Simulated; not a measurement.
A series of calculations on ZrF$_{5}$

**1. Relaxation**

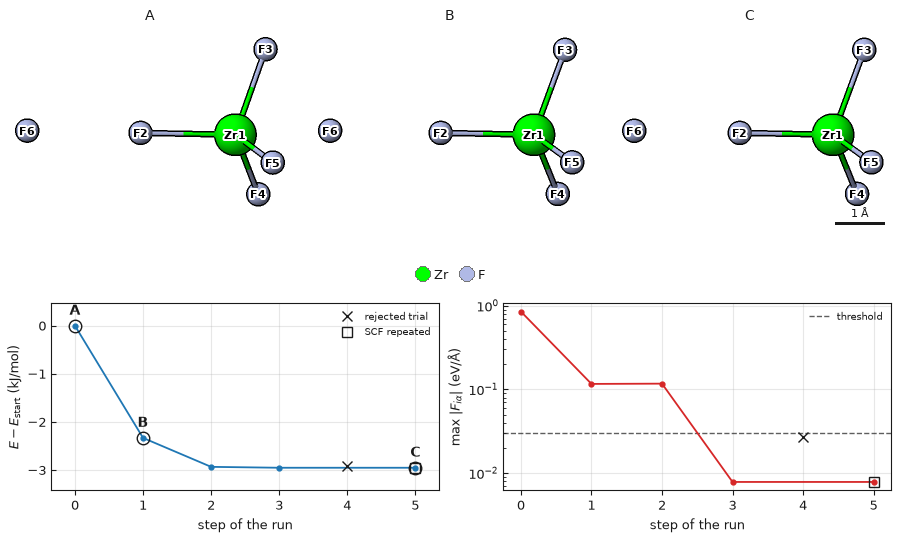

Frames of a relaxation of ZrF₅ (multiplicity 2), marked on the history of the run. Style: ball-and-stick. Shown at a tilt.

The run was meant to prepare an end point of a later path (reaction) calculation, from a guessed geometry; whether the relaxed structure still is that end point isn't judged here.

Level of theory: UKS PBE/def2-SVP. Settings: collinear spin; force threshold 0.03 eV/Å; at most 50 steps.

> What happens along the run?

The largest move after the best rigid fit is that of F6, 0.14 Å. Largest moves by element: F 0.14 Å, Zr 0.05 Å. Near-neighbour distances that change, for instance: Zr1–F2 1.952 → 1.921 Å. Over 3 accepted moves (5 points after the start) the energy falls by 2.95 kJ/mol. The largest force component goes from 0.85 to 0.0078 eV/Å. The line search rejected the trial step at point 4 of the run, counted from 0. 1 step only repeated the SCF at the same geometry. From step 0 to 1: F6 moves most (0.06 Å), energy −2.33 kJ/mol. From step 1 to 5: F6 moves most (0.08 Å), energy −0.62 kJ/mol.

Limits of the set-up: the start holds two separate molecules, 2.3 Å apart at their closest, whose relative position is a soft coordinate and is computed without a dispersion correction.

**2. Relaxation**

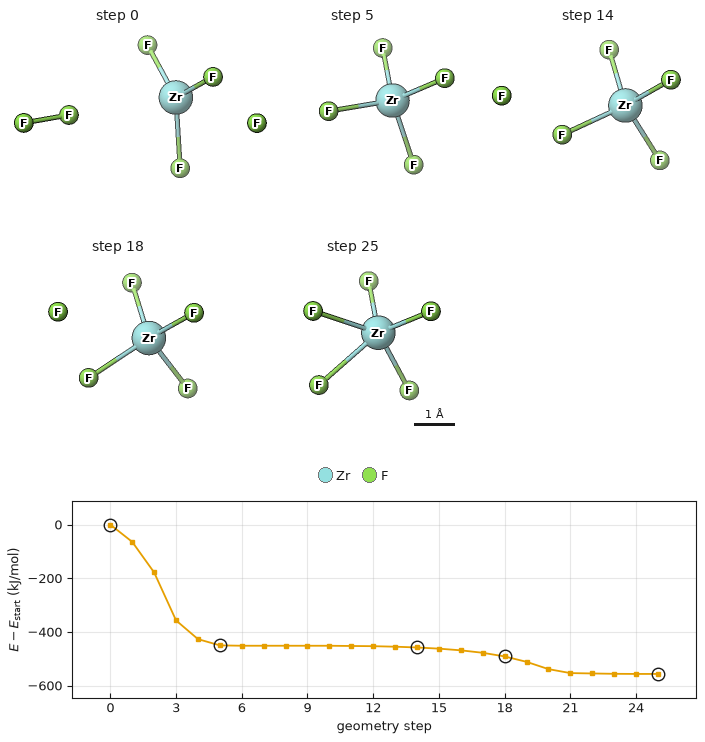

Frames of a relaxation of ZrF₅ (multiplicity 2), marked on the history of the run. A ball-and-stick model, seen at a tilt.

The run was meant to prepare an end point of a later path (reaction) calculation, from a guessed geometry; whether the relaxed structure still is that end point isn't judged here.

Method: UKS PBE/def2-SVP. (collinear spin; force threshold 0.03 eV/Å; at most 50 steps)

> Describe the path.

Over 25 geometry steps the energy falls by 556.5 kJ/mol. Largest force component: 6.3 eV/Å at the start, 0.0055 eV/Å at the end. The forces were under the threshold at step 7 (counted from 0), but the run went on from there. An F atom moves most after the best rigid fit: 1.84 Å. By element the largest moves are F 1.84 Å, Zr 0.97 Å. Some distances before and after: F–Zr 4.503 → 2.118 Å, F–Zr 3.166 → 2.090 Å, F–F 1.336 → 2.005 Å, F–Zr 1.908 → 1.903 Å. New bonds form, among them: F–Zr (3.17 → 2.09 Å), F–Zr (4.50 → 2.12 Å). Bonds break, among them: F–F (1.34 → 2.01 Å). Among the angles between lasting bonds that change: F–Zr–F 119.6° → 104.0°, F–Zr–F 119.5° → 110.6°. The run took 57 s on 4 threads of Arm Neoverse V1, with other jobs on the host, peak memory 0.2 GiB. From step 0 to 5: an F atom moves most (0.73 Å), energy −450.1 kJ/mol. From step 5 to 14: an F atom moves most (0.68 Å), energy −7.81 kJ/mol. From step 14 to 18: an F atom moves most (0.77 Å), energy −33.4 kJ/mol. From step 18 to 25: an F atom moves most (0.57 Å), energy −65.2 kJ/mol.

| step | E − E(0), kJ/mol | largest force component, eV/Å |
| --- | --- | --- |
| 0 | 0.00 | 6.2875 |
| 1 | -64.41 | 6.0439 |
| 2 | -178.33 | 8.0665 |
| 3 | -357.06 | 6.7555 |
| 4 | -426.78 | 3.8467 |
| 5 | -450.07 | 0.8151 |
| 6 | -451.41 | 0.0415 |
| 7 | -451.42 | 0.0067 |
| 8 | -451.43 | 0.0050 |
| 9 | -451.46 | 0.0085 |
| 10 | -451.47 | 0.0101 |
| 11 | -452.33 | 0.1137 |
| 12 | -453.05 | 0.0581 |
| 13 | -454.99 | 0.2035 |
| 14 | -457.88 | 0.2301 |
| 15 | -462.24 | 0.2442 |
| 16 | -468.52 | 0.3241 |
| 17 | -477.68 | 0.4508 |
| 18 | -491.31 | 0.6353 |
| 19 | -511.36 | 0.8339 |
| 20 | -538.51 | 0.8065 |
| 21 | -553.35 | 0.7447 |
| 22 | -554.74 | 0.7478 |
| 23 | -556.05 | 0.4659 |
| 24 | -556.53 | 0.0677 |
| 25 | -556.55 | 0.0055 |

Limits of the set-up: the start holds two separate molecules, 3.2 Å apart at their closest, whose relative position is a soft coordinate and is computed without a dispersion correction.

**3. Path**

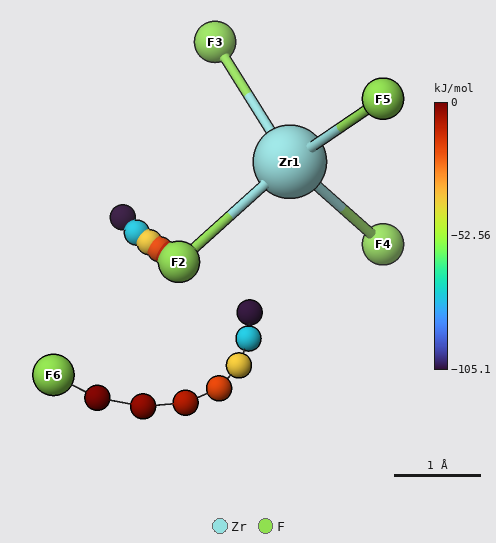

NEB run on ZrF5 (multiplicity 2). Images are numbered from 0 (start) to 8 (end). The start is drawn whole; smaller spheres mark the moving atoms (F) in the later images, joined by lines and coloured by the energy of the image relative to the start. The picture is a ball-and-stick view, seen from a free direction.

These are results of an electronic-structure code, UKS PBE/def2-SVP, not measurements. Run with 7 movable images; climbing image; force threshold 0.03 eV/Å; iteration limit 60; starting path through a guess of the saddle point.

What moves, how far, and at what cost in energy?

Forming: Zr1–F6 (4.09 → 2.12 Å). No barrier shows: the energy is highest at the start, and the end lies 105.1 kJ/mol below the start. The band converged in 11 iterations. The largest component of the band force went from 19 to 0.023 eV/Å.
